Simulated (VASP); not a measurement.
# From one sheet to two: 1T-TiS2 monolayer, part 3 of 7

Aim: relax 1T-TiS2 monolayer, place its levels against the vacuum, then find how two sheets stack and bind.

VASP 6.6.1; r2SCAN with rVV10, no spin polarisation; plane waves and PAW (Ti, S).

So far. Step 2 (Relaxing the monolayer): The run ended after 7 ionic steps, 0.113 eV below its first step, once forces and stress met EDIFFG = -0.015. Step 3 (A second relaxation): The start already met the threshold, so nothing moved.

### 4. Potential and states of the slab

A static run writes the electrostatic potential without exchange and correlation (LVHAR), which is flat in the vacuum and gives the level to count from. The dipole correction cancels the field that unlike faces would set up across the vacuum.

INCAR reads:

```
SYSTEM = TiS2
PREC = Normal
ENCUT = 350
EDIFF = 1E-06
NELM = 120
ISMEAR = 0
SIGMA = 0.03
LREAL = .FALSE.
ALGO = Normal
METAGGA = R2SCAN
LUSE_VDW = .TRUE.
IVDW_NL = 2
BPARAM = 11.95
CPARAM = 0.0093
LASPH = .TRUE.
NBANDS = 14
LORBIT = 11
LWAVE = .FALSE.
LCHARG = .TRUE.
IDIPOL = 3
LDIPOL = .TRUE.
DIPOL = 0.5 0.5 0.5
LVHAR = .TRUE.
LVACPOTAV = .TRUE.
NEDOS = 1500
LELF = .TRUE.
```

POSCAR reads:

```
TiS2
1.0
    3.4025475763      0.0000000000      0.0000000000
   -1.7012737881      2.9466926386      0.0000000000
    0.0000000000      0.0000000000     22.0000000000
Ti S
1 2
Direct
    0.0000000000      0.0000000000      0.5000000000
    0.3333333333      0.6666666667      0.4358813921
    0.6666666667      0.3333333333      0.5641186079
```

KPOINTS reads:

```
Automatic mesh
0
Gamma
12 12 1
0 0 0
```

KPOINTS_OPT reads:

```
Line mode
14
Line-mode
Reciprocal
  0.00000000   0.00000000   0.00000000 GAMMA
  0.50000000   0.00000000   0.00000000 M

  0.50000000   0.00000000   0.00000000 M
  0.33333333   0.33333333   0.00000000 K

  0.33333333   0.33333333   0.00000000 K
  0.00000000   0.00000000   0.00000000 GAMMA
```

PAW data sets: Ti and S (PBE family, release 64).

Launch:

```console
$ mpirun -np 4 vasp_std
```

Log:

```text
[banner, memory and clock lines left out]
running    4 mpi-ranks, on    1 nodes
 distrk:  each k-point on    4 cores,    1 groups
 distr:  one band on    1 cores,    4 groups

 POSCAR found type information on POSCAR TiS
 POSCAR found :  2 types and       3 ions
 [... a notice as in an earlier step ...]

 [... a notice as in an earlier step ...]

 LDA part: xc-table for (None), standard interpolation
|                                                                             |
|           W    W    AA    RRRRR   N    N  II  N    N   GGGG   !!!           |
|           W    W   A  A   R    R  NN   N  II  NN   N  G    G  !!!           |
|           W    W  A    A  R    R  N N  N  II  N N  N  G       !!!           |
|           W WW W  AAAAAA  RRRRR   N  N N  II  N  N N  G  GGG   !            |
|           WW  WW  A    A  R   R   N   NN  II  N   NN  G    G                |
|           W    W  A    A  R    R  N    N  II  N    N   GGGG   !!!           |
|                                                                             |
|     The number of bands has been changed from the values supplied in        |
|     The orbitals not found in the WAVECAR file will be initialized with     |
|     random numbers, which is usually adequate. For correlated               |
|     calculations, however, you should redo the groundstate calculation.     |
|     I found NBANDS = 14. Now, NBANDS = 16.                                  |
|                                                                             |

 POSCAR, INCAR and KPOINTS ok, starting setup
 FFT: planning ... GRIDC
 FFT: planning ... GRID_SOFT
 FFT: planning ... GRID
 WAVECAR not read
 entering main loop
       N       E                     dE             d eps       ncg     rms          rms(c)
Total rVV10 correction in eV:      0.5053866    20.5150460
DAV:   1     0.905537212505E+02    0.90554E+02   -0.41216E+03   608   0.530E+02
DAV:   2    -0.241310066227E+02   -0.11468E+03   -0.10588E+03   912   0.140E+02
DAV:   3    -0.387795976331E+02   -0.14649E+02   -0.14417E+02   816   0.599E+01
DAV:   4    -0.391220085135E+02   -0.34241E+00   -0.34219E+00   816   0.113E+01
DAV:   5    -0.391308367476E+02   -0.88282E-02   -0.88272E-02   888   0.180E+00    0.181E+01
Total rVV10 correction in eV:      0.5114932    20.5163096
DAV:   6    -0.332094737088E+02    0.59214E+01   -0.70797E+00   712   0.309E+01    0.897E+00
Total rVV10 correction in eV:      0.5065854    20.5183591
DAV:   7    -0.331990515508E+02    0.10422E-01   -0.36034E+00   840   0.288E+01    0.812E+00
Total rVV10 correction in eV:      0.5078679    20.5167300
DAV:   8    -0.328739415007E+02    0.32511E+00   -0.11207E+00   648   0.170E+01    0.395E+00
Total rVV10 correction in eV:      0.5079963    20.5174653
DAV:   9    -0.326924256084E+02    0.18152E+00   -0.49305E-01   816   0.112E+01    0.127E+00
Total rVV10 correction in eV:      0.5083326    20.5171630
DAV:  10    -0.326721186970E+02    0.20307E-01   -0.51989E-02   792   0.225E+00    0.604E-01
Total rVV10 correction in eV:      0.5082673    20.5171742
DAV:  11    -0.326744035434E+02   -0.22848E-02   -0.31911E-03   808   0.401E-01    0.650E-01
Total rVV10 correction in eV:      0.5083737    20.5171736
DAV:  12    -0.326882959567E+02   -0.13892E-01   -0.48864E-03   768   0.109E+00    0.111E+00
Total rVV10 correction in eV:      0.5151489    20.5168397
DAV:  13    -0.326983139506E+02   -0.10018E-01   -0.43302E-02   816   0.108E+00    0.263E+00
Total rVV10 correction in eV:      0.5135926    20.5169646
DAV:  14    -0.326780661364E+02    0.20248E-01   -0.99340E-03   656   0.124E+00    0.151E+00
Total rVV10 correction in eV:      0.5134836    20.5169534
DAV:  15    -0.326783904803E+02   -0.32434E-03   -0.55747E-04   696   0.172E-01    0.149E+00
Total rVV10 correction in eV:      0.5127837    20.5169397
DAV:  16    -0.326736679673E+02    0.47225E-02   -0.18067E-03   728   0.557E-01    0.972E-01
Total rVV10 correction in eV:      0.5120758    20.5168931
DAV:  17    -0.326721238622E+02    0.15441E-02   -0.12297E-03   672   0.296E-01    0.588E-01
Total rVV10 correction in eV:      0.5118967    20.5165828
DAV:  18    -0.326719753925E+02    0.14847E-03   -0.35728E-03   712   0.725E-01    0.205E-01
Total rVV10 correction in eV:      0.5120668    20.5161334
DAV:  19    -0.326734337907E+02   -0.14584E-02   -0.22384E-03   648   0.372E-01    0.612E-01
Total rVV10 correction in eV:      0.5129857    20.5158075
DAV:  20    -0.326725319494E+02    0.90184E-03   -0.15391E-03   736   0.520E-01    0.170E-01
Total rVV10 correction in eV:      0.5133503    20.5155676
DAV:  21    -0.326727525714E+02   -0.22062E-03   -0.28429E-04   736   0.136E-01    0.601E-02
Total rVV10 correction in eV:      0.5135614    20.5153422
DAV:  22    -0.326729902303E+02   -0.23766E-03   -0.61576E-05   736   0.412E-02    0.728E-02
Total rVV10 correction in eV:      0.5135717    20.5152441
DAV:  23    -0.326730730331E+02   -0.82803E-04   -0.88153E-06   840   0.329E-02    0.541E-02
Total rVV10 correction in eV:      0.5134747    20.5151133
DAV:  24    -0.326731588444E+02   -0.85811E-04   -0.28342E-05   800   0.546E-02    0.473E-02
Total rVV10 correction in eV:      0.5134653    20.5150768
DAV:  25    -0.326731734248E+02   -0.14580E-04   -0.38442E-06   824   0.259E-02    0.362E-02
Total rVV10 correction in eV:      0.5134674    20.5150602
DAV:  26    -0.326731802327E+02   -0.68078E-05   -0.76810E-07   672   0.694E-03    0.314E-02
Total rVV10 correction in eV:      0.5134652    20.5150487
DAV:  27    -0.326731849529E+02   -0.47202E-05   -0.73181E-07   600   0.715E-03    0.275E-02
Total rVV10 correction in eV:      0.5134662    20.5150489
DAV:  28    -0.326731836724E+02    0.12805E-05   -0.51296E-07   616   0.869E-03    0.215E-02
Total rVV10 correction in eV:      0.5134703    20.5150506
DAV:  29    -0.326731820152E+02    0.16572E-05   -0.25968E-07   504   0.445E-03    0.183E-02
Total rVV10 correction in eV:      0.5134750    20.5150538
DAV:  30    -0.326731835854E+02   -0.15702E-05   -0.30639E-07   520   0.495E-03    0.141E-02
Total rVV10 correction in eV:      0.5134778    20.5150570
DAV:  31    -0.326731833692E+02    0.21620E-06   -0.19721E-07   528   0.395E-03
|                                                                             |
|           W    W    AA    RRRRR   N    N  II  N    N   GGGG   !!!           |
|           W    W   A  A   R    R  NN   N  II  NN   N  G    G  !!!           |
|           W    W  A    A  R    R  N N  N  II  N N  N  G       !!!           |
|           W WW W  AAAAAA  RRRRR   N  N N  II  N  N N  G  GGG   !            |
|           WW  WW  A    A  R   R   N   NN  II  N   NN  G    G                |
|           W    W  A    A  R    R  N    N  II  N    N   GGGG   !!!           |
|                                                                             |
|     Did not find any points to average over, which means that no vacuum     |
|     field-free region was found. Please increase the size of  your cell     |
|     in the dimension of the dipole correction to obtain accurate            |
|     workfunction values.                                                    |
|                                                                             |

Total rVV10 correction in eV:      0.5134860    20.5150508
Total rVV10 correction in eV:      0.5134798    20.5150562
   1 F= -.32673183E+02 E0= -.32673183E+02  d E =-.560135E-07
 Start KPOINTS_OPT (optional k-point list driver)
k-point batch [1-19\42]
       N       E                     dE             ncg
DAV:   1    -0.778568117430E+03   -0.59997E+04      616
DAV:   2    -0.244467148557E+04   -0.16661E+04      768
DAV:   3    -0.268289788613E+04   -0.23823E+03      792
DAV:   4    -0.269010281704E+04   -0.72049E+01      768
DAV:   5    -0.269025275946E+04   -0.14994E+00      864
DAV:   6    -0.269025820598E+04   -0.54465E-02      832
DAV:   7    -0.269025838372E+04   -0.17774E-03      880
DAV:   8    -0.269025839053E+04   -0.68117E-05      768
DAV:   9    -0.269025839087E+04   -0.33264E-06      608
[...]
k-point batch [39-42\42]
       N       E                     dE             ncg
DAV:   1     0.569813017200E+04   -0.26920E+03      128
DAV:   2     0.539203774822E+04   -0.30609E+03      176
DAV:   3     0.535188929316E+04   -0.40148E+02      152
DAV:   4     0.535016106632E+04   -0.17282E+01      152
DAV:   5     0.535012338499E+04   -0.37681E-01      176
DAV:   6     0.535012276207E+04   -0.62292E-03      184
DAV:   7     0.535012275833E+04   -0.37396E-05      176
DAV:   8     0.535012275828E+04   -0.48378E-07      112
```

It took 1.9 min on 4 MPI ranks of AMD EPYC 7R43, shared host; peak memory 0.6 GiB; 6 min of CPU time.

From OUTCAR (step 4):

```text
The static configuration has the point symmetry D_3d.

 Found     19 irreducible k-points:

   k-points           NKPTS =     19   k-points in BZ     NKDIM =     19   number of bands    NBANDS=     16

   NELECT =      16.0000    total number of electrons

 E-fermi :  -3.3926

 k-point     1 :       0.0000    0.0000    0.0000
  band No.  band energies     occupation
    ...
      4      -6.4909      2.00000
      5      -6.4909      2.00000
      6      -4.9604      2.00000
      7      -3.4828      1.99998
      8      -3.4828      1.99998
      9      -2.9660      0.00000
     10      -2.9660      0.00000
     11      -2.2287      0.00000
     12       0.2765      0.00000
     13       0.2765      0.00000
    ...

 k-point     2 :       0.0833    0.0000    0.0000
  band No.  band energies     occupation
    ...
      4      -6.7399      2.00000
      5      -6.4623      2.00000
      6      -4.7540      2.00000
      7      -4.1887      2.00000
      8      -3.8858      2.00000
      9      -2.7769      0.00000
     10      -2.5778      0.00000
     11      -2.0828      0.00000
     12      -0.0177      0.00000
     13       0.1997      0.00000
    ...

  Total       -0.0239791     -0.0239791     -0.0437528     -0.0000000      0.0000000     -0.0000000
  in kB       -0.1741734     -0.1741734     -0.3178008     -0.0000000      0.0000000     -0.0000000
  external PRESSURE =      -0.2220492 kB  Pullay stress =       0.0000000 kB

 POSITION                                       TOTAL-FORCE (eV/Angst)
 -----------------------------------------------------------------------------------
      0.00000      0.00000     11.00000         0.000000      0.000000      0.000000
     -0.00000      1.96446      9.58939        -0.000000      0.000000      0.013602
      1.70127      0.98223     12.41061         0.000000     -0.000000     -0.013602
 -----------------------------------------------------------------------------------
    total drift:                                0.000000     -0.000000     -0.000000

  FREE ENERGIE OF THE ION-ELECTRON SYSTEM (eV)
  ---------------------------------------------------
  free  energy   TOTEN  =       -32.6731833692 eV

  energy  without entropy=      -32.6731833132  energy(sigma->0) =      -32.67318334

 vacuum level on the upper side and lower side of the slab         2.519         2.519

[... 9 parts as in an earlier step ...]

[... 5 further parts left out ...]
```

This step gave:

```
electronic steps                                  : 31
least gap on mesh and path                        : 0.1822 eV
least direct gap on mesh and path                 : 0.5168 eV
vacuum levels                                     : 2.519, 2.519 eV
ionisation potentials of the upper and lower face : 6.002, 6.002 eV
electron affinities of the upper and lower face   : 5.819, 5.819 eV
```

Electronic bands along the path, in eV, zero at the valence-band top; v1 is the highest filled band, c1 the lowest empty one:

```csv
point,v4,v3,v2,v1,c1,c2,c3,c4
Γ,-3.01,-1.48,0.00,0.00,0.52,0.52,1.25,3.76
M,-3.00,-2.95,-2.04,-1.51,0.18,1.58,2.01,3.70
K,-4.20,-2.78,-2.57,-2.57,1.27,1.74,1.74,3.28
Γ,-3.01,-1.48,0.00,0.00,0.52,0.52,1.25,3.76
```

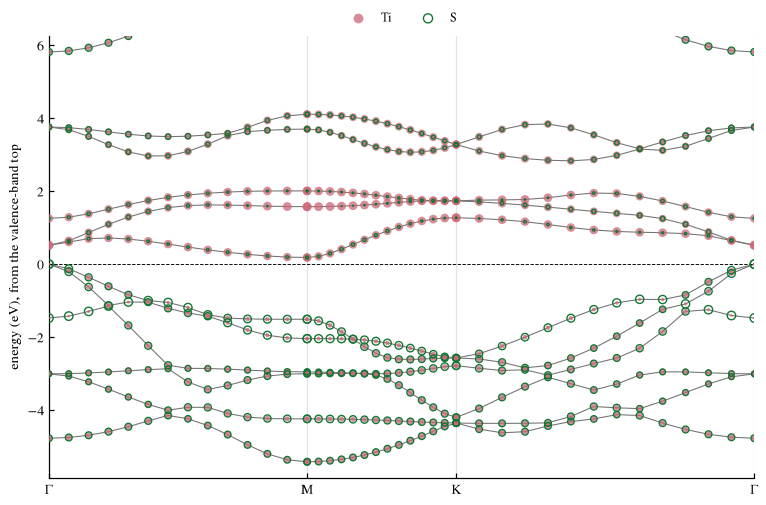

Electronic bands along the path; dots are coloured as in the legend, and their area grows with the weight.

Zero at the Fermi level. Table of planar average of the electrostatic potential by height:

```csv
height (Å),planar average of the electrostatic potential (eV)
0,5.91
2,5.91
4,5.91
6,5.91
8,5.63
10,-8.77
12,-8.77
14,5.63
16,5.91
18,5.91
20,5.91
```

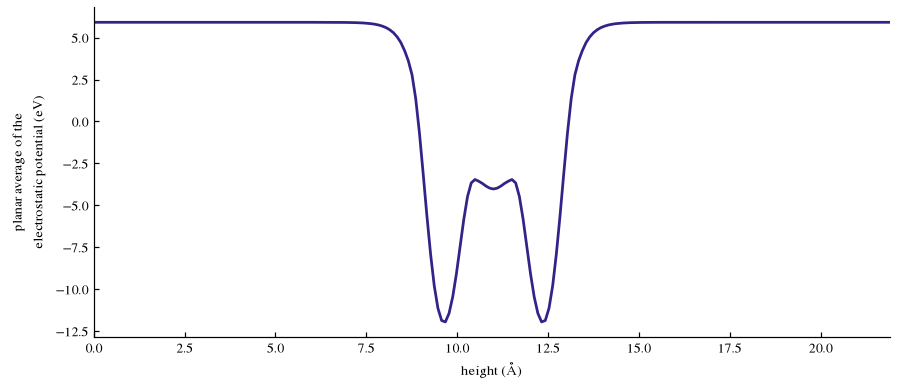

Planar average of the electrostatic potential against height.

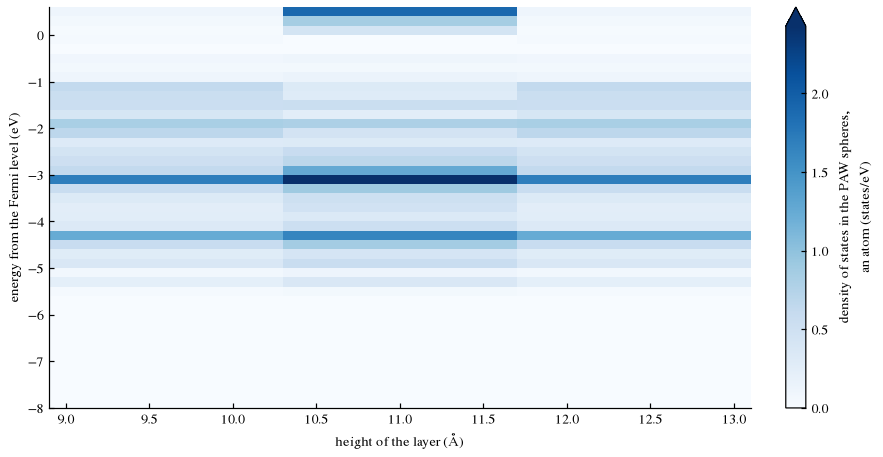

Density of states in the PAW spheres, an atom over height of the layer and energy from the Fermi level.

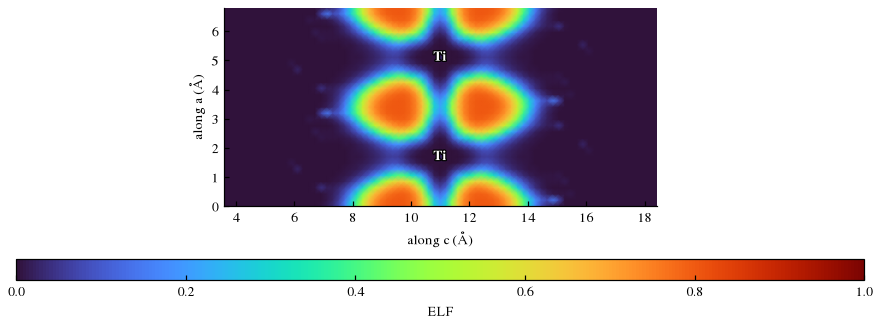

ELF in the ca plane at fractional y = 0.000, with atoms of Ti within 0.2 Å of it. It is the smooth field of the valence electrons, not physical close to the nuclei. The map starts off the cell's origin, so that atoms lie inside it. The far vacuum is left out of the map.

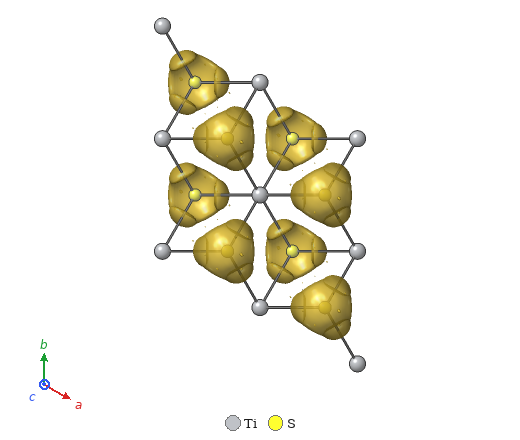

Surface of ELF = 0.85. 2×2×1 cells are drawn.

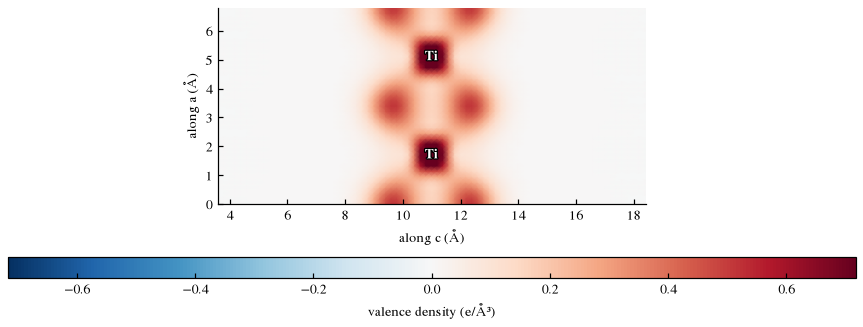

Valence density in the ca plane at fractional y = 0.000, with atoms of Ti within 0.2 Å of it. It is the smooth field of the valence electrons, not physical close to the nuclei. The map starts off the cell's origin, so that atoms lie inside it. The far vacuum is left out of the map.

The map of layer states is cut here 0.5 eV above the Fermi level, so it leaves out the states above that.

The vacuum level lies 6.00 eV above the highest filled level at the upper face; both faces agree, as the slab has next to no dipole.

The program found no field-free point at its default tolerance, but its printed level agrees with the flat part of the planar average.

(Continued in part 4 of 7.)

[Lines on the potential files, build, host, timing and source positions are cut from VASP's logs without a mark.]

[Logs are printed without paths, hosts, clocks, repeated set-up lines and the standing remarks that a program may print on its own settings, such as how far it seeks lower states.]

[Hosts, paths, dates, database ids (printed as entryN), source tags and the programs' standing remarks are cut or masked in the printed files.]

[Runs that stopped without an error message from VASP are left out.]

[In band tables of VASP the shares of atoms and orbitals are scaled to a sum of 1 inside the atoms' spheres.]
